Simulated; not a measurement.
## Ta: geometry relaxation

System: Ta (Im-3m, 1 atom in the cell).
Method: DFT, LDA, plane waves, PAW, no spin polarisation.

The structure was built on a prototype by a generator; it need not be a known phase.

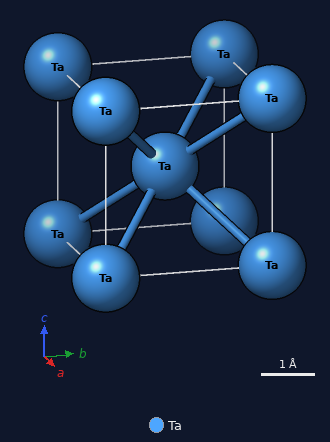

The structure as given in the input (ball-and-stick view of the cell 2 times as large as that of the calculation, set on its symmetry axes, seen slightly off an axis). Near neighbours in the crystal (not all of them lie inside the picture): Ta has 8 Ta at 2.86 Å.

Input
```yaml
crystal:
  lattice:
    - [-1.6515748661, 1.6515748661, 1.6515748661]
    - [1.6515748661, -1.6515748661, 1.6515748661]
    - [1.6515748661, 1.6515748661, -1.6515748661]
  atoms:
    - { symbol: Ta, position: [0.0, 0.0, 0.0] }
kpoints:
  mp_grid: { grid: [6, 6, 6] }
scf:
  occupations: { method: gaussian, width: 0.1 }
hamiltonian:
  xc: lda
  pseudopotentials: { kind: paw }
output:
  forces: true
  stress: true
relax:
  f_tol: 0.1
  max_steps: 40
  cell: {}
  max_displacement: 0.05
```

Machine: 2 threads of Intel Xeon (Granite Rapids), 64 GiB of memory available, shared host.

Run as:
```bash
dft run input.yaml --threads 2 --pin off --max-ram 4096MiB --backend cpu --events-out ev --progress --plain --runs-dir out
```

The program's output
```
The last accepted step is kept in [file] (removed where the run ends without a failure and the disk answers)
Engine: dft, x86_64-unknown-linux-gnu
Pseudopotentials: kind: paw
Pseudopotential: Ta, paw, valence charge 13, recommended cutoff 420 eV (normal), Ta.paw
Functional definition: SPW92
  exchange = slater_x
  correlation = pw_c
Crystal: 1 atoms, lattice volume = 18.020 Å³
Basis set: ecut = 420 eV, 369 PW (Γ)
Bands: 11, of which v1, the nominal top of the filled ones, is band 7 counted from 1 (6 counted from 0)
Symmetry: 48 space group operations
Space group: Im-3m (ITA 229), of the structure as read, at distance tolerance 2.6e-5 Å
k-points: 16 of 216
Non-local potential: Ta, projectors of the file, l = 0: 3, l = 1: 2, l = 2: 2, l = 3: 1
PAW form: soft (Blöchl's): semilocal exchange-correlation on the pseudo side does not see the compensation charge
PAW frozen core: Ta, regenerated for the run's functional, and the local potential with it (the file was generated under x = pbe(κ = 0.804, μ = 0.2195149727645171), c = pbe(β = 0.06672455060314922))
PAW one-centre angular grid: Ta, 590 points (default); XC on 64 Gauss nodes
Initial density: superposition of atomic densities (neutral atoms: chi_scale 0, normalization atom), corrected by the library's trained network
Initial wavefunctions: pseudopotential atomic-orbital guess
Functional: x = slater, c = lda
SCF iter   1: F=—  HF=-9682.508453 eV  |F-HF|=—  |Δ(HF+E_count)|=         —  Δρ=4.76e-3  dr2=3.08e-3  ethr=1.77e-3  ⟨swp⟩=5.2  Hψ=1000  notcnv=0
preconditioner: auto → none  [metal: Δε(μ)=0.015 eV  Ē_g=8.173 eV  σ=0.100 eV  W_gap=0.08  n_scr=0 (ndim 8)  ℏωp=19.6 eV  f_vac=0.000  D(μ)=4.71/eV (n_scr^D=86)]
SCF iter   2: F=—  HF=-9682.507303 eV  |F-HF|=—  |Δ(HF+E_count)|=   1.15e-3  Δρ=1.72e-3  dr2=1.71e-4  ethr=2.37e-5  ⟨swp⟩=1.3  Hψ=312  notcnv=0
SCF iter   3: F=—  HF=-9682.507332 eV  |F-HF|=—  |Δ(HF+E_count)|=   2.84e-5  Δρ=6.17e-4  dr2=2.03e-5  ethr=1.31e-6  ⟨swp⟩=1.0  Hψ=170  notcnv=0
SCF iter   4: F=—  HF=-9682.507338 eV  |F-HF|=—  |Δ(HF+E_count)|=   6.34e-6  Δρ=2.51e-5  dr2=7.64e-8  ethr=1.56e-7  ⟨swp⟩=1.0  Hψ=170  notcnv=0
iter 5 did not close the SCF: its close was put off for the readings that it lacked (scf_convergence_deferred on its scf_iter line)
SCF iter   5: F=-9682.507338 eV  HF=-9682.507338 eV  |F-HF|=4.86e-10  |Δ(HF+E_count)|=   1.30e-8  Δρ=3.39e-6  dr2=7.40e-10  ethr=5.87e-10  ⟨swp⟩=2.0  Hψ=246  notcnv=0
SCF iter   6: F=-9682.507338 eV  HF=-9682.507338 eV  |F-HF|=1.27e-11  |Δ(HF+E_count)|=  2.51e-10  Δρ=2.93e-7  dr2=1.18e-11  ethr=5.69e-12  ⟨swp⟩=1.4  Hψ=529  notcnv=0
SCF 1 converged in 6 iterations: F = -9682.507338 eV  dr2 = 1.18e-11
  greatest PAW one-centre occupation: 1.000 electrons in one spin orbital (limit 2), on the Ta atom at site 0 (counted from 0), in its partial waves of l = 0
relax step   1: F+E_penalty+E_count = -9682.50733814 eV  Δ(F+E_penalty+E_count) = +0.000e0 eV  max|allowed force component| = 0.000e0 eV/Å  Δτ_max = 0.0000 Å  P = -7.821 GPa  Ω = 18.020 Å³  (6 SCF iters, dr2 threshold 1.00e-7 eV, accepted)
Crystal: 1 atoms, lattice volume = 15.511 Å³
Basis set: ecut = 420 eV, 321 PW (Γ)
Initial density: handed on by an earlier stage of this run
Initial wavefunctions: those handed on with the density
iter 1 solved again at ethr=1.16e-4 eV; its pass at ethr=3.10e-3 eV (dr2=1.51e-2 eV) is discarded
SCF iter   1: F=—  HF=-9682.428859 eV  |F-HF|=—  |Δ(HF+E_count)|=         —  Δρ=1.18e-2  dr2=1.51e-2  ethr=1.16e-4  ⟨swp⟩=1.0  Hψ=1346  notcnv=0
preconditioner: auto → none  [insulator: Δε(μ)=0.199 eV  Ē_g=9.564 eV  σ=0.100 eV  W_gap=0.80  n_scr=0 (ndim 8)  ℏωp=21.1 eV  f_vac=0.000  D(μ)=0.93/eV (n_scr^D=12)  ε∞_Penn≈5.9]
SCF iter   2: F=—  HF=-9682.425941 eV  |F-HF|=—  |Δ(HF+E_count)|=   2.92e-3  Δρ=4.64e-3  dr2=1.75e-3  ethr=1.16e-4  ⟨swp⟩=2.1  Hψ=211  notcnv=0
SCF iter   3: F=—  HF=-9682.426072 eV  |F-HF|=—  |Δ(HF+E_count)|=   1.31e-4  Δρ=6.35e-4  dr2=3.03e-5  ethr=1.34e-5  ⟨swp⟩=1.2  Hψ=185  notcnv=0
SCF iter   4: F=—  HF=-9682.426099 eV  |F-HF|=—  |Δ(HF+E_count)|=   2.68e-5  Δρ=3.92e-5  dr2=5.56e-8  ethr=7.69e-10  ⟨swp⟩=3.8  Hψ=709  notcnv=0
SCF iter   5: F=-9682.426099 eV  HF=-9682.426099 eV  |F-HF|=4.95e-10  |Δ(HF+E_count)|=   3.94e-7  Δρ=3.32e-6  dr2=7.57e-10  ethr=4.28e-10  ⟨swp⟩=3.9  Hψ=482  notcnv=0
SCF 2 converged in 5 iterations: F = -9682.426099 eV  dr2 = 7.57e-10
relax step   2: F+E_penalty+E_count = -9682.42609944 eV  Δ(F+E_penalty+E_count) = +8.124e-2 eV  max|allowed force component| = 0.000e0 eV/Å  Δτ_max = 0.0000 Å  P = +23.006 GPa  Ω = 15.511 Å³  energy of the carried Pulay correction = +6.810e-4 eV  (5 SCF iters, dr2 threshold 1.00e-7 eV, rejected (line search))
Crystal: 1 atoms, lattice volume = 17.310 Å³
iter 1 solved again at ethr=8.16e-5 eV; its pass at ethr=3.10e-3 eV (dr2=1.06e-2 eV) is discarded
SCF iter   1: F=—  HF=-9682.529822 eV  |F-HF|=—  |Δ(HF+E_count)|=         —  Δρ=8.91e-3  dr2=1.03e-2  ethr=8.16e-5  ⟨swp⟩=1.0  Hψ=1326  notcnv=0
preconditioner: auto → none  [metal: Δε(μ)=0.050 eV  Ē_g=8.556 eV  σ=0.100 eV  W_gap=0.27  n_scr=0 (ndim 8)  ℏωp=20.0 eV  f_vac=0.000  D(μ)=4.68/eV (n_scr^D=86)]
SCF iter   2: F=—  HF=-9682.528072 eV  |F-HF|=—  |Δ(HF+E_count)|=   1.75e-3  Δρ=2.59e-3  dr2=5.88e-4  ethr=7.94e-5  ⟨swp⟩=2.1  Hψ=208  notcnv=0
SCF iter   3: F=—  HF=-9682.528286 eV  |F-HF|=—  |Δ(HF+E_count)|=   2.14e-4  Δρ=5.59e-4  dr2=2.64e-5  ethr=4.52e-6  ⟨swp⟩=1.0  Hψ=176  notcnv=0
SCF iter   4: F=—  HF=-9682.528323 eV  |F-HF|=—  |Δ(HF+E_count)|=   3.72e-5  Δρ=4.33e-5  dr2=1.07e-7  ethr=2.03e-7  ⟨swp⟩=2.0  Hψ=247  notcnv=0
SCF iter   5: F=—  HF=-9682.528324 eV  |F-HF|=—  |Δ(HF+E_count)|=   1.17e-6  Δρ=3.48e-6  dr2=2.16e-9  ethr=8.22e-10  ⟨swp⟩=2.4  Hψ=264  notcnv=0
SCF iter   6: F=-9682.528324 eV  HF=-9682.528324 eV  |F-HF|=3.64e-12  |Δ(HF+E_count)|=  9.71e-10  Δρ=2.67e-7  dr2=4.13e-12  ethr=1.00e-12  ⟨swp⟩=4.6  Hψ=821  notcnv=0
SCF 3 converged in 6 iterations: F = -9682.528324 eV  dr2 = 4.13e-12
relax step   3: F+E_penalty+E_count = -9682.52832397 eV  Δ(F+E_penalty+E_count) = -2.099e-2 eV  max|allowed force component| = 0.000e0 eV/Å  Δτ_max = 0.0000 Å  P = -1.475 GPa  Ω = 17.310 Å³  energy of the carried Pulay correction = +1.829e-4 eV  (6 SCF iters, accepted)
Crystal: 1 atoms, lattice volume = 17.153 Å³
iter 1 solved again at ethr=1.51e-6 eV; its pass at ethr=3.10e-3 eV (dr2=1.96e-4 eV) is discarded
SCF iter   1: F=—  HF=-9682.529127 eV  |F-HF|=—  |Δ(HF+E_count)|=         —  Δρ=1.17e-3  dr2=1.73e-4  ethr=1.51e-6  ⟨swp⟩=2.2  Hψ=1166  notcnv=0
preconditioner: auto → none  [metal: Δε(μ)=0.058 eV  Ē_g=8.665 eV  σ=0.100 eV  W_gap=0.31  n_scr=0 (ndim 8)  ℏωp=20.0 eV  f_vac=0.000  D(μ)=4.09/eV (n_scr^D=78)]
SCF iter   2: F=—  HF=-9682.529084 eV  |F-HF|=—  |Δ(HF+E_count)|=   4.34e-5  Δρ=3.49e-4  dr2=1.06e-5  ethr=1.33e-6  ⟨swp⟩=2.2  Hψ=211  notcnv=0
SCF iter   3: F=—  HF=-9682.529081 eV  |F-HF|=—  |Δ(HF+E_count)|=   3.36e-6  Δρ=6.69e-5  dr2=4.11e-7  ethr=8.15e-8  ⟨swp⟩=1.8  Hψ=208  notcnv=0
SCF iter   4: F=-9682.529081 eV  HF=-9682.529081 eV  |F-HF|=8.27e-9  |Δ(HF+E_count)|=   1.13e-7  Δρ=4.67e-6  dr2=1.50e-9  ethr=7.69e-10  ⟨swp⟩=4.0  Hψ=483  notcnv=0
SCF 4 converged in 4 iterations: F = -9682.529081 eV  dr2 = 1.50e-9
relax step   4: F+E_penalty+E_count = -9682.52908078 eV  Δ(F+E_penalty+E_count) = -7.568e-4 eV  max|allowed force component| = 0.000e0 eV/Å  Δτ_max = 0.0000 Å  P = +0.025 GPa  Ω = 17.153 Å³  energy of the carried Pulay correction = +2.244e-4 eV  (4 SCF iters, dr2 threshold 1.00e-7 eV, accepted)
Initial wavefunctions: pseudopotential atomic-orbital guess (no wavefunctions were taken with the density)
iter 1 solved again at ethr=4.25e-8 eV; its pass at ethr=3.10e-3 eV (dr2=5.52e-6 eV) is discarded
SCF iter   1: F=—  HF=-9682.528875 eV  |F-HF|=—  |Δ(HF+E_count)|=         —  Δρ=5.35e-5  dr2=4.79e-8  ethr=4.25e-8  ⟨swp⟩=3.1  Hψ=1495  notcnv=0
preconditioner: auto → none  [metal: Δε(μ)=0.054 eV  Ē_g=8.668 eV  σ=0.100 eV  W_gap=0.29  n_scr=0 (ndim 8)  ℏωp=20.0 eV  f_vac=0.000  D(μ)=4.15/eV (n_scr^D=78)]
SCF iter   2: F=—  HF=-9682.528876 eV  |F-HF|=—  |Δ(HF+E_count)|=   1.35e-6  Δρ=2.63e-5  dr2=1.11e-8  ethr=3.68e-10  ⟨swp⟩=1.5  Hψ=191  notcnv=0
SCF iter   3: F=—  HF=-9682.528876 eV  |F-HF|=—  |Δ(HF+E_count)|=   5.04e-9  Δρ=7.26e-7  dr2=3.69e-11  ethr=8.57e-11  ⟨swp⟩=1.7  Hψ=221  notcnv=0
SCF iter   4: F=-9682.528876 eV  HF=-9682.528876 eV  |F-HF|=1.82e-12  |Δ(HF+E_count)|=  1.82e-11  Δρ=1.81e-7  dr2=1.74e-12  ethr=1.00e-12  ⟨swp⟩=5.7  Hψ=632  notcnv=0
SCF 5 converged in 4 iterations: F = -9682.528876 eV  dr2 = 1.74e-12
relax step   5: F+E_penalty+E_count = -9682.52887616 eV  Δ(F+E_penalty+E_count) = +2.046e-4 eV  max|allowed force component| = 0.000e0 eV/Å  Δτ_max = 0.0000 Å  P = +0.008 GPa  Ω = 17.153 Å³  stress off target by 8.47e-3 GPa  SCF on the basis re-selected at this cell (its energy is not comparable with the rows above)  (4 SCF iters)
```

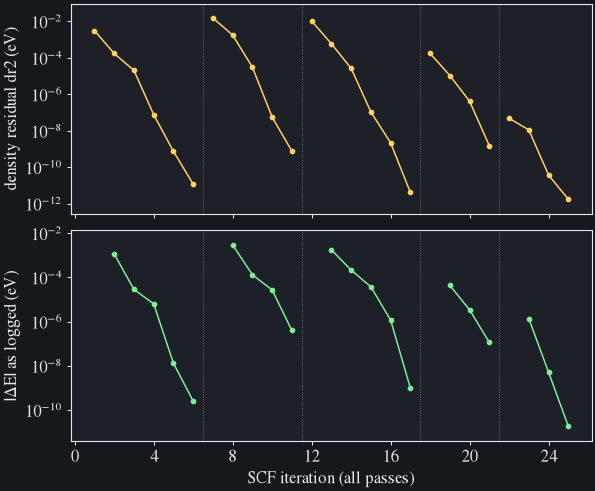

Convergence of the self-consistent field: density residual dr2 and size of the energy change against the SCF iteration. The dotted lines part the SCF passes of the relaxation: geometry steps, rejected trials and re-solves on a re-selected basis. The 5 passes take 4 to 6 iterations each, 25 in all.

```
basis re-selected at this cell: Δ(F+E_penalty+E_count) = +2.046e-4 eV, ΔP = -0.016 GPa vs the last step (what re-selecting the basis moved, of the pressure what is left beyond the Pulay correction that the steps carried, after the strain that the cell walked since its last selection, with what the two solves' SCF thresholds leave and, on support functions, any second-order correction that the steps lacked; it is no measure of the basis error at this ecutwfc). This SCF's stress stands 8.47e-3 GPa from its target on what of the cell is left free (relax.cell.stress_tol is 5.00e-2 GPa) and its largest allowed force component is 0.00e0 eV/Å (relax.f_tol is 1.00e-1 eV/Å): within both
SCF converged after 4 iterations
Free energy (F): -9682.528876 eV
Harris-Foulkes:  -9682.528876 eV  (|F-HF|=1.82e-12)
Internal energy: -9682.508103 eV  (E = F + TS)
E sigma→0 (E₀):  -9682.518490 eV
Entropy (-TS):   -0.020773 eV (-20.773 meV/atom)
Fermi energy:    19.381748 eV
--- Per-component energies (eV) ---
  E_band       = -93.058776
  E_kinetic    = 368.344916
  E_local      = -526.543537  (includes V_loc(G=0)·N_el)
  E_nonlocal   = 21.421791
  E_hartree    = 183.576492
  E_xc         = -217.467628
  E_vxc        = -204.884777  (∫ρ·V_xc dr)
  E_paw        = -8149.303319  (= ΣΔE_a)
  E_vpaw       = -118.550287  (= ΣTr[D̂ρ^β])
  E_aug_tail   = 0.000157  (compensation charges beyond the density's cutoff)
  E_ewald      = -1362.795878
  E_core_change = 0.258903  (= ΣΔE_core)
  E_smearing   = -0.020773  (= −TS)
  E_closure    = 0.000000  (closes the sum)
  Σ components = -9682.528876   (vs F -9682.528876, Δ=0.00e0)
--- Forces (eV/Å), atoms counted from 1 ---
  atom   1  Ta    -0.00000000     0.00000000     0.00000000
  max |Σ_I F_I| component: 1.31e-31 eV/Å
--- Stress (GPa, compression-positive) ---
        0.008469       0.000000      -0.000000
        0.000000       0.008469       0.000000
        0.000000       0.000000       0.008469
  P = ⅓ Tr σ = 0.0085 GPa (0.085 kbar)
--- Relaxed structure (4 steps of the walk, 3 accepted, 1 SCFs on fresh bases) ---
  F+E_penalty+E_count = -9682.52887616 eV   max|allowed force component| = 0.000e0 eV/Å   (the final SCF, on the basis selected at the relaxed cell)
  cell:  # Å, volume = 17.1527 Å³
    - [-1.6246417795909986, 1.6246417795909986, 1.6246417795909986]
    - [1.6246417795909986, -1.6246417795909986, 1.6246417795909986]
    - [1.6246417795909986, 1.6246417795909986, -1.6246417795909986]
  atoms:
    - { symbol: Ta, position: [0.0, 0.0, 0.0] }
```

Trajectory as extended XYZ (Å, eV, eV/Å), 5 frames, from step=1 to step=5
```
1
Lattice="-1.6516 1.6516 1.6516 1.6516 -1.6516 1.6516 1.6516 1.6516 -1.6516" Properties=species:S:1:pos:R:3:forces:R:3 step=1 energy=-9682.50734 pressure_GPa=-7.82
Ta    0.0000    0.0000    0.0000    0.0000   0.0000   0.0000
1
Lattice="-1.5711 1.5711 1.5711 1.5711 -1.5711 1.5711 1.5711 1.5711 -1.5711" Properties=species:S:1:pos:R:3:forces:R:3 step=2 energy=-9682.42610 pressure_GPa=23.01 accepted=F
Ta    0.0000    0.0000    0.0000    0.0000   0.0000   0.0000
1
Lattice="-1.6296 1.6296 1.6296 1.6296 -1.6296 1.6296 1.6296 1.6296 -1.6296" Properties=species:S:1:pos:R:3:forces:R:3 step=3 energy=-9682.52832 pressure_GPa=-1.47
Ta    0.0000    0.0000    0.0000    0.0000   0.0000   0.0000
1
Lattice="-1.6246 1.6246 1.6246 1.6246 -1.6246 1.6246 1.6246 1.6246 -1.6246" Properties=species:S:1:pos:R:3:forces:R:3 step=4 energy=-9682.52908 pressure_GPa=0.02
Ta    0.0000    0.0000    0.0000    0.0000   0.0000   0.0000
1
Lattice="-1.6246 1.6246 1.6246 1.6246 -1.6246 1.6246 1.6246 1.6246 -1.6246" Properties=species:S:1:pos:R:3:forces:R:3 step=5 energy=-9682.52888 pressure_GPa=0.01
Ta    0.0000    0.0000    0.0000    0.0000   0.0000   0.0000
```

Summary

| quantity | value |
| --- | --- |
| outcome | converged |
| space group (tolerance 0.01 Å) | Im-3m (229) |
| electrons treated | 13 |
| free energy | −9682.5289 eV |
| Fermi energy | 19.382 eV |
| pressure | 0.01 GPa |
| final volume | 17.15 Å³ |
| largest force (length of the vector) at the end | under 0.001 eV/Å |
| final cell | a = 2.814 Å, b = 2.814 Å, c = 2.814 Å, α = 109.47°, β = 109.47°, γ = 109.47° |
| wall time | 0.56 s (CPU time 0.83 s) |
| peak memory | 0.28 GiB |

Notes

Settings chosen away from the usual ones: kpoints.mp_grid.grid = [6, 6, 6], relax.f_tol = 0.1, relax.max_displacement = 0.05, scf.occupations.method = "gaussian", scf.occupations.width = 0.1. These settings are looser than, or depart from, a standard set-up, so the numbers are not reference values for this system. Spin–orbit coupling is left out, which matters for Ta.
